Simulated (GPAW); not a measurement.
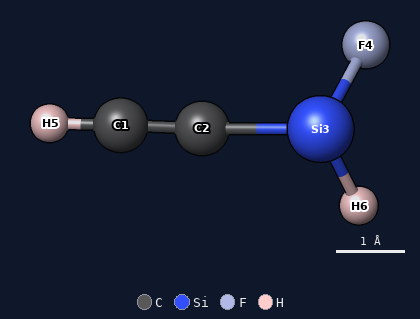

Fig. 1: The structure as given in the input (ball-and-stick view, seen on its broad side; atoms are numbered from 1 in the order of the input).

## Property calculation, with input and output: C2H2FSi (charge −1)

System: C2H2FSi, charge −1.
Method: PBE/dzp, scalar-relativistic datasets (GPAW 26.7.0).

The geometry comes from this level: GFN2-xTB.

Input (sp.py):
```python
from ase import Atoms
from gpaw import GPAW

atoms = Atoms(['C', 'C', 'Si', 'F', 'H', 'H'],
    positions=[[  1.111270,  -0.445760,  -1.230420],
               [  0.327710,  -0.094560,  -0.377550],
               [ -0.326790,   0.561260,   1.245330],
               [ -1.396830,  -0.723260,   1.675750],
               [  1.713780,  -0.774250,  -2.040660],
               [ -1.429140,   1.476570,   0.727570]])
atoms.center(vacuum=5.5)

gpaw_calc = GPAW(mode='lcao',
                 basis='dzp',
                 h=0.2,
                 xc='PBE',
                 charge=-1,
                 maxiter=100,
                 txt='-')
atoms.calc = gpaw_calc

energy = atoms.get_potential_energy()
print(f'Energy                  {energy:.5f} eV')
forces = atoms.get_forces()
print('Forces (eV/Ang)')
for symbol, f in zip(atoms.symbols, forces):
    print(f'{symbol:2} {f[0]:9.4f} {f[1]:9.4f} {f[2]:9.4f}')
homo, lumo = gpaw_calc.get_homo_lumo()
print(f'HOMO = {homo:.3f} eV')
print(f'LUMO: {lumo:.3f} eV')
print(f'Gap                     {lumo - homo:.3f} eV')
```

Run on 1 thread of Arm Neoverse V2, 24 GiB of memory available, shared host.

Launched with:
```bash
python3 -u sp.py | tee sp.out
```

Output:
```
__  _  _
 | _ |_)|_||  |
 |__||  | ||/\| - 26.7.0

units:  Angstrom and eV
cores:  1
OpenMP: False

Versions:
  Python: 3.12.14
  ASE:    3.29.0
  Numpy:  2.5.5
  Scipy:  1.18.1
  Libxc:  7.0.0

        _gpaw.cpython-312-aarch64-linux-gnu.so

Input parameters:
  mode=LCAO(),
  basis={'default': 'dzp'},
  charge=-1,
  h=0.2,
  maxiter=100,
  xc=XC(name='PBE')
         .----------------------------------.
        /|                                  |
       / |                                  |
      /  |                                  |
     /   |                                  |
    /    |                                  |
   /     |                                  |
  /      |                                  |
 *       |                                  |
 |       |                                  |
 |       |                                  |
 |       |        FH Si                     |
 |       |                                  |
 |       |                                  |
 |       |             C                    |
 |       |              C                   |
 |       |                H                 |
 |       |                                  |
 |       .----------------------------------.
 |      /                                  /
 |     /                                  /
 |    /                                  /
 |   /                                  /
 |  /                                  /
 | /                                  /
 |/                                  /
 *----------------------------------*

Atoms  # Å, Bohr magnetons
|   | symbol |        x |        y |        z |    initial magnetic moments |
|---|--------|----------|----------|----------|-----------------------------|
| 0 |      C | 8.040410 | 5.828490 | 6.310240 | ( 0.0000,  0.0000,  0.0000) |
| 1 |      C | 7.256850 | 6.179690 | 7.163110 | ( 0.0000,  0.0000,  0.0000) |
| 2 |     Si | 6.602350 | 6.835510 | 8.785990 | ( 0.0000,  0.0000,  0.0000) |
| 3 |      F | 5.532310 | 5.550990 | 9.216410 | ( 0.0000,  0.0000,  0.0000) |
| 4 |      H | 8.642920 | 5.500000 | 5.500000 | ( 0.0000,  0.0000,  0.0000) |
| 5 |      H | 5.500000 | 7.750820 | 8.268230 | ( 0.0000,  0.0000,  0.0000) |

Unit cell  # Å
| periodic |         x |         y |         z |   lengths |    angles |
|----------|-----------|-----------|-----------|-----------|-----------|
|       no | 14.142920 |  0.000000 |  0.000000 | 14.142920 | 90.000000 |
|       no |  0.000000 | 13.250820 |  0.000000 | 13.250820 | 90.000000 |
|       no |  0.000000 |  0.000000 | 14.716410 | 14.716410 | 90.000000 |

Number of symmetries: 1
Symmetry operations  # r_c * U_cc + t_c -> r_c
|   | kind |            matrix            |
|---|------|------------------------------|
| 0 |  E   |  1, 0, 0,  0, 1, 0,  0, 0, 1 |

BZ-sampling:
  Number of BZ points: 1
  Number of IBZ points: 1

  Monkhorst-Pack size: [1, 1, 1]
  Monkhorst-Pack shift: [0, 0, 0]

K-points  # in reciprocal-cell coordinates
|   |                                coordinates |     weight |
|---|--------------------------------------------|------------|
| 0 | (  0.00000000,   0.00000000,   0.00000000) | 1.00000000 |

basis functions: 62
Spin-components: 1 (collinear spins)
Bands:           18
Projectors:      26
Spin-degeneracy: 2
Datatype:        <class 'float'>

  Storage: CPU
  Wave functions: 8_928 bytes (8_928 per core)

Parallelization:
  kpt:    1
  domain: 1
  band:   1

Density:
  Valence electrons: 21.0
  Components: 1
  Grid points: [72 68 72]
  Charge: -1.0  # |e|

Potential:
  Grid points: [72 68 72]

species:
  C:
    name:    Carbon
    Z:       6.0
    valence: 4
    core:    2
    charge:  0.0  # [|e|]
    file:    C.PBE.gz
    compensation charges:
      type: gauss
      rc: 0.20  # [Å]
      lmax: 2
    cutoffs:
      filter: 1.14  # [Å]
      core: 1.14  # [Å]
    projectors
    | kind |    occ | energy [eV] | rcut [Å] |
    |------|--------|-------------|----------|
    |   2s |  2.000 |     -13.751 |    0.635 |
    |   2p |  2.000 |      -5.284 |    0.635 |
    |    s |        |      13.461 |    0.635 |
    |    p |        |      21.927 |    0.635 |
    |    d |        |       0.000 |    0.635 |

    LCAO basis set for C:
      Name: dzp
      File: C.dzp.basis.gz
      Number of radial functions: 5
      Number of spherical harmonics: 13
        l=0, rc=5.5469 Bohr: 2s-sz confined orbital
        l=1, rc=6.6719 Bohr: 2p-sz confined orbital
        l=0, rc=3.0312 Bohr: 2s-dz split-valence wave
        l=1, rc=3.7500 Bohr: 2p-dz split-valence wave
        l=2, rc=6.6719 Bohr: d-type Gaussian polarization
      Number of RI-basis functions 0

  Si:
    name:    Silicon
    Z:       14.0
    valence: 4
    core:    10
    charge:  0.0  # [|e|]
    file:    Si.PBE.gz
    compensation charges:
      type: gauss
      rc: 0.33  # [Å]
      lmax: 2
    cutoffs:
      filter: 1.86  # [Å]
      core: 2.06  # [Å]
    projectors
    | kind |    occ | energy [eV] | rcut [Å] |
    |------|--------|-------------|----------|
    |   3s |  2.000 |     -10.812 |    1.058 |
    |   3p |  2.000 |      -4.081 |    1.058 |
    |    s |        |      16.399 |    1.058 |
    |    p |        |      23.130 |    1.058 |
    |    d |        |       0.000 |    1.058 |

    LCAO basis set for Si:
      Name: dzp
      File: Si.dzp.basis.gz
      Number of radial functions: 5
      Number of spherical harmonics: 13
        l=0, rc=6.8594 Bohr: 3s-sz confined orbital
        l=1, rc=9.0625 Bohr: 3p-sz confined orbital
        l=0, rc=3.8906 Bohr: 3s-dz split-valence wave
        l=1, rc=5.2344 Bohr: 3p-dz split-valence wave
        l=2, rc=9.0625 Bohr: d-type Gaussian polarization
      Number of RI-basis functions 0

  F:
    name:    Fluorine
    Z:       9.0
    valence: 7
    core:    2
    charge:  0.0  # [|e|]
    file:    F.PBE.gz
    compensation charges:
      type: gauss
      rc: 0.20  # [Å]
      lmax: 2
    cutoffs:
      filter: 1.14  # [Å]
      core: 0.74  # [Å]
    projectors
    | kind |    occ | energy [eV] | rcut [Å] |
    |------|--------|-------------|----------|
    |   2s |  2.000 |     -29.898 |    0.635 |
    |   2p |  5.000 |     -11.110 |    0.635 |
    |    s |        |      -2.687 |    0.635 |
    |    p |        |      16.102 |    0.635 |
    |    d |        |       0.000 |    0.635 |

    LCAO basis set for F:
      Name: dzp
      File: F.dzp.basis.gz
      Number of radial functions: 5
      Number of spherical harmonics: 13
        l=0, rc=3.8594 Bohr: 2s-sz confined orbital
        l=1, rc=4.8750 Bohr: 2p-sz confined orbital
        l=0, rc=2.0156 Bohr: 2s-dz split-valence wave
        l=1, rc=2.6094 Bohr: 2p-dz split-valence wave
        l=2, rc=4.8750 Bohr: d-type Gaussian polarization
      Number of RI-basis functions 0

  H:
    name:    Hydrogen
    Z:       1.0
    valence: 1
    core:    0
    charge:  0.0  # [|e|]
    file:    H.PBE.gz
    compensation charges:
      type: gauss
      rc: 0.15  # [Å]
      lmax: 2
    cutoffs:
      filter: 0.85  # [Å]
      core: 0.53  # [Å]
    projectors
    | kind |    occ | energy [eV] | rcut [Å] |
    |------|--------|-------------|----------|
    |   1s |  1.000 |      -6.494 |    0.476 |
    |    s |        |      20.717 |    0.476 |
    |    p |        |       0.000 |    0.476 |

    LCAO basis set for H:
      Name: dzp
      File: H.dzp.basis.gz
      Number of radial functions: 3
      Number of spherical harmonics: 5
        l=0, rc=6.4219 Bohr: 1s-sz confined orbital
        l=0, rc=3.6094 Bohr: 1s-dz split-valence wave
        l=1, rc=6.4219 Bohr: p-type Gaussian polarization
      Number of RI-basis functions 0

Reference energy: -12680.661591  # eV

eigensolver:
  <gpaw.new.lcao.eigensolver.LCAOEigensolver object at 0xe54b1f52d0d0>
density mixing:
  MSR1-Mixer
  Pratt-step length: 0.05
  Maximum mixing coefficient: 0.75
  Old densities: 10
  SVD Regularization: 0.005
  Good broyden scale: 1.0
  Trust region scale: 1.0
  Backstep threshold: 4.0
  History deletion threshold: 6.0
  Fourier metric: weight=20.0, sigma=0.015

occupation numbers:
  # Zero width

FastPoissonSolver using
    Stencil: 6*3+1=19 point O(h^6) finite-difference Laplacian
    FFT axes: []
    FST axes: [np.int64(1), np.int64(0), np.int64(2)]

xc functional:
  name: PBE with 2 nearest neighbor stencil
interpolation: tri-quintic # 5. degree polynomial

         .----------------------------------.
        /|                                  |
       / |                                  |
      /  |                                  |
     /   |                                  |
    /    |                                  |
   /     |                                  |
  /      |                                  |
 *       |                                  |
 |       |                                  |
 |       |                                  |
 |       |        FH Si                     |
 |       |                                  |
 |       |                                  |
 |       |             C                    |
 |       |              C                   |
 |       |                H                 |
 |       |                                  |
 |       .----------------------------------.
 |      /                                  /
 |     /                                  /
 |    /                                  /
 |   /                                  /
 |  /                                  /
 | /                                  /
 |/                                  /
 *----------------------------------*

Atoms  # Å, Bohr magnetons
|   | symbol |        x |        y |        z |    initial magnetic moments |
|---|--------|----------|----------|----------|-----------------------------|
| 0 |      C | 8.040410 | 5.828490 | 6.310240 | ( 0.0000,  0.0000,  0.0000) |
| 1 |      C | 7.256850 | 6.179690 | 7.163110 | ( 0.0000,  0.0000,  0.0000) |
| 2 |     Si | 6.602350 | 6.835510 | 8.785990 | ( 0.0000,  0.0000,  0.0000) |
| 3 |      F | 5.532310 | 5.550990 | 9.216410 | ( 0.0000,  0.0000,  0.0000) |
| 4 |      H | 8.642920 | 5.500000 | 5.500000 | ( 0.0000,  0.0000,  0.0000) |
| 5 |      H | 5.500000 | 7.750820 | 8.268230 | ( 0.0000,  0.0000,  0.0000) |

Unit cell  # Å
| periodic |         x |         y |         z |   lengths |    angles |
|----------|-----------|-----------|-----------|-----------|-----------|
|       no | 14.142920 |  0.000000 |  0.000000 | 14.142920 | 90.000000 |
|       no |  0.000000 | 13.250820 |  0.000000 | 13.250820 | 90.000000 |
|       no |  0.000000 |  0.000000 | 14.716410 | 14.716410 | 90.000000 |

Number of symmetries: 1
Symmetry operations  # r_c * U_cc + t_c -> r_c
|   | kind |            matrix            |
|---|------|------------------------------|
| 0 |  E   |  1, 0, 0,  0, 1, 0,  0, 0, 1 |

BZ-sampling:
  Number of BZ points: 1
  Number of IBZ points: 1

  Monkhorst-Pack size: [1, 1, 1]
  Monkhorst-Pack shift: [0, 0, 0]

K-points  # in reciprocal-cell coordinates
|   |                                coordinates |     weight |
|---|--------------------------------------------|------------|
| 0 | (  0.00000000,   0.00000000,   0.00000000) | 1.00000000 |

basis functions: 62
Spin-components: 1 (collinear spins)
Bands:           18
Projectors:      26
Spin-degeneracy: 2
Datatype:        <class 'float'>

  Storage: CPU
  Wave functions: 8_928 bytes (8_928 per core)

Parallelization:
  kpt:    1
  domain: 1
  band:   1

Density:
  Valence electrons: 21.0
  Components: 1
  Grid points: [72 68 72]
  Charge: -1.0  # |e|

Potential:
  Grid points: [72 68 72]

species:
  C:
    name:    Carbon
    Z:       6.0
    valence: 4
    core:    2
    charge:  0.0  # [|e|]
    file:    C.PBE.gz
    compensation charges:
      type: gauss
      rc: 0.20  # [Å]
      lmax: 2
    cutoffs:
      filter: 1.14  # [Å]
      core: 1.14  # [Å]
    projectors
    | kind |    occ | energy [eV] | rcut [Å] |
    |------|--------|-------------|----------|
    |   2s |  2.000 |     -13.751 |    0.635 |
    |   2p |  2.000 |      -5.284 |    0.635 |
    |    s |        |      13.461 |    0.635 |
    |    p |        |      21.927 |    0.635 |
    |    d |        |       0.000 |    0.635 |

    LCAO basis set for C:
      Name: dzp
      File: C.dzp.basis.gz
      Number of radial functions: 5
      Number of spherical harmonics: 13
        l=0, rc=5.5469 Bohr: 2s-sz confined orbital
        l=1, rc=6.6719 Bohr: 2p-sz confined orbital
        l=0, rc=3.0312 Bohr: 2s-dz split-valence wave
        l=1, rc=3.7500 Bohr: 2p-dz split-valence wave
        l=2, rc=6.6719 Bohr: d-type Gaussian polarization
      Number of RI-basis functions 0

  Si:
    name:    Silicon
    Z:       14.0
    valence: 4
    core:    10
    charge:  0.0  # [|e|]
    file:    Si.PBE.gz
    compensation charges:
      type: gauss
      rc: 0.33  # [Å]
      lmax: 2
    cutoffs:
      filter: 1.86  # [Å]
      core: 2.06  # [Å]
    projectors
    | kind |    occ | energy [eV] | rcut [Å] |
    |------|--------|-------------|----------|
    |   3s |  2.000 |     -10.812 |    1.058 |
    |   3p |  2.000 |      -4.081 |    1.058 |
    |    s |        |      16.399 |    1.058 |
    |    p |        |      23.130 |    1.058 |
    |    d |        |       0.000 |    1.058 |

    LCAO basis set for Si:
      Name: dzp
      File: Si.dzp.basis.gz
      Number of radial functions: 5
      Number of spherical harmonics: 13
        l=0, rc=6.8594 Bohr: 3s-sz confined orbital
        l=1, rc=9.0625 Bohr: 3p-sz confined orbital
        l=0, rc=3.8906 Bohr: 3s-dz split-valence wave
        l=1, rc=5.2344 Bohr: 3p-dz split-valence wave
        l=2, rc=9.0625 Bohr: d-type Gaussian polarization
      Number of RI-basis functions 0

  F:
    name:    Fluorine
    Z:       9.0
    valence: 7
    core:    2
    charge:  0.0  # [|e|]
    file:    F.PBE.gz
    compensation charges:
      type: gauss
      rc: 0.20  # [Å]
      lmax: 2
    cutoffs:
      filter: 1.14  # [Å]
      core: 0.74  # [Å]
    projectors
    | kind |    occ | energy [eV] | rcut [Å] |
    |------|--------|-------------|----------|
    |   2s |  2.000 |     -29.898 |    0.635 |
    |   2p |  5.000 |     -11.110 |    0.635 |
    |    s |        |      -2.687 |    0.635 |
    |    p |        |      16.102 |    0.635 |
    |    d |        |       0.000 |    0.635 |

    LCAO basis set for F:
      Name: dzp
      File: F.dzp.basis.gz
      Number of radial functions: 5
      Number of spherical harmonics: 13
        l=0, rc=3.8594 Bohr: 2s-sz confined orbital
        l=1, rc=4.8750 Bohr: 2p-sz confined orbital
        l=0, rc=2.0156 Bohr: 2s-dz split-valence wave
        l=1, rc=2.6094 Bohr: 2p-dz split-valence wave
        l=2, rc=4.8750 Bohr: d-type Gaussian polarization
      Number of RI-basis functions 0

  H:
    name:    Hydrogen
    Z:       1.0
    valence: 1
    core:    0
    charge:  0.0  # [|e|]
    file:    H.PBE.gz
    compensation charges:
      type: gauss
      rc: 0.15  # [Å]
      lmax: 2
    cutoffs:
      filter: 0.85  # [Å]
      core: 0.53  # [Å]
    projectors
    | kind |    occ | energy [eV] | rcut [Å] |
    |------|--------|-------------|----------|
    |   1s |  1.000 |      -6.494 |    0.476 |
    |    s |        |      20.717 |    0.476 |
    |    p |        |       0.000 |    0.476 |

    LCAO basis set for H:
      Name: dzp
      File: H.dzp.basis.gz
      Number of radial functions: 3
      Number of spherical harmonics: 5
        l=0, rc=6.4219 Bohr: 1s-sz confined orbital
        l=0, rc=3.6094 Bohr: 1s-dz split-valence wave
        l=1, rc=6.4219 Bohr: p-type Gaussian polarization
      Number of RI-basis functions 0

Reference energy: -12680.661591  # eV

eigensolver:
  <gpaw.new.lcao.eigensolver.LCAOEigensolver object at 0xe54b152c6ab0>
density mixing:
  MSR1-Mixer
  Pratt-step length: 0.05
  Maximum mixing coefficient: 0.75
  Old densities: 10
  SVD Regularization: 0.005
  Good broyden scale: 1.0
  Trust region scale: 1.0
  Backstep threshold: 4.0
  History deletion threshold: 6.0
  Fourier metric: weight=20.0, sigma=0.015

occupation numbers:
  # Zero width

FastPoissonSolver using
    Stencil: 6*3+1=19 point O(h^6) finite-difference Laplacian
    FFT axes: []
    FST axes: [np.int64(1), np.int64(0), np.int64(2)]

xc functional:
  name: PBE with 2 nearest neighbor stencil
interpolation: tri-quintic # 5. degree polynomial

Initialization done in: 5.796 s

convergence criteria:
- Maximum [total energy] change in last 3 cyles: 0.0005 eV / valence electron
- Maximum integral of absolute [dens]ity change: 0.0001 electrons / valence electron
- Maximum integral of absolute [eigenst]ate change: 4e-08 eV^2 / valence electron
maximum number of iterations: 100

SCF iterations
|iter     |     time |      energy | eigst |  dens |
|---------|----------|-------------|-------|-------|
|iter:   1| 00:00:06 |  -32.129169 |      c|       |
|iter:   2| 00:00:06 |  -32.009200 |      c| -0.89 |
|iter:   3| 00:00:07 |  -31.368295 |      c| -0.91 |
|iter:   4| 00:00:08 |  -31.375478 |      c| -1.55 |
|iter:   5| 00:00:08 |  -31.354398 |      c| -1.81 |
|iter:   6| 00:00:09 |  -31.354161 |      c| -2.23 |
|iter:   7| 00:00:10 |  -31.354160c|      c| -3.10 |
|iter:   8| 00:00:10 |  -31.354162c|      c| -3.73 |
|iter:   9| 00:00:11 |  -31.354162c|      c| -4.25c|

Converged in 9 steps
SCF loop duration: 5.412 s (0.601 s/step)
Energy contributions relative to reference atoms: (reference = -12680.661591)

Energy contributions:
  Kinetic:          39.678061
  Coulomb:         -34.135286
  Zero:              0.594903
  External:          0.000000
  Xc:              -37.491840
  Entropy:           0.000000
  Spinorbit:         0.000000
  ----------------------------
  Free energy:     -31.354162
  Extrapolated:    -31.354162

dipole moment: (-6.562810, -6.420271, -8.473079)  # |e|*Ang

Fermi level: 2.882
Eigenvalues  # (at kpt = [0.000, 0.000, 0.000])
| band index |      eig [eV] | occ [0-2] |
|------------|---------------|-----------|
|          0 |       -21.989 |     2.000 |
|        ... |               |           |
|          3 |        -6.808 |     2.000 |
|          4 |        -4.162 |     2.000 |
|          5 |        -3.574 |     2.000 |
|          6 |        -2.959 |     2.000 |
|          7 |        -1.949 |     2.000 |
|          8 |        -1.625 |     2.000 |
|          9 |        -1.536 |     2.000 |
|         10 |         1.401 |     2.000 |
|         11 |         4.362 |     0.000 |
|         12 |         5.252 |     0.000 |
|         13 |         6.760 |     0.000 |
|         14 |         6.843 |     0.000 |
|         15 |         7.182 |     0.000 |
|         16 |         8.607 |     0.000 |
|         17 |        10.901 |     0.000 |

Gap: 2.961 eV
Transition (v -> c):
  (s=0, k=0, n=10, [0.00, 0.00, 0.00]) -> (s=0, k=0, n=11, [0.00, 0.00, 0.00])
No difference between direct/indirect transitions
vacuum-level: 0.000  # V
Energy                  -31.35416 eV

Forces  # eV/Ang
|        x |        y |        z |
|----------|----------|----------|
|  1.75504 | -0.79395 | -1.89598 |  # C    0
| -2.09509 |  1.02483 |  2.01942 |  # C    1
|  0.32237 |  0.08344 |  0.98977 |  # Si   2
| -0.25638 | -0.44563 |  0.21521 |  # F    3
|  0.60333 | -0.34166 | -0.85803 |  # H    4
| -0.33987 |  0.44455 | -0.48071 |  # H    5

Force computation time: 0.153  # s
Forces (eV/Ang)
C     1.7550   -0.7940   -1.8960
C    -2.0951    1.0248    2.0194
Si    0.3224    0.0834    0.9898
F    -0.2564   -0.4456    0.2152
H     0.6033   -0.3417   -0.8580
H    -0.3399    0.4446   -0.4807
HOMO = 1.401 eV
LUMO: 4.362 eV
Gap                     2.961 eV
```

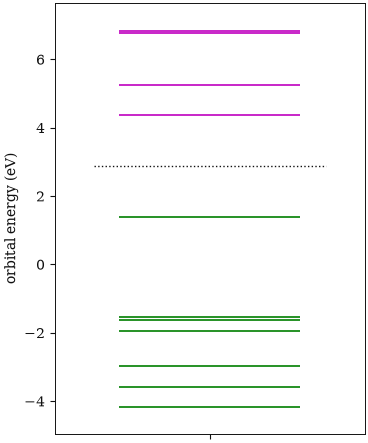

Fig. 2: Orbital energies near the frontier; the dotted line parts filled from empty levels, and levels within 0.02 eV of each other stand side by side. Highest filled 1.40 eV, lowest empty 4.36 eV, 2.96 eV apart.

Summary:

```csv
quantity,value
outcome,converged
energy relative to the program's reference atoms,−31.3542 eV
basis functions,62
largest force,3.085 eV/Å
HOMO,1.40 eV
LUMO,4.36 eV
wall time,12 s
peak memory,0.9 GiB
```

Further notes kept with the run: highest occupied level above vacuum.
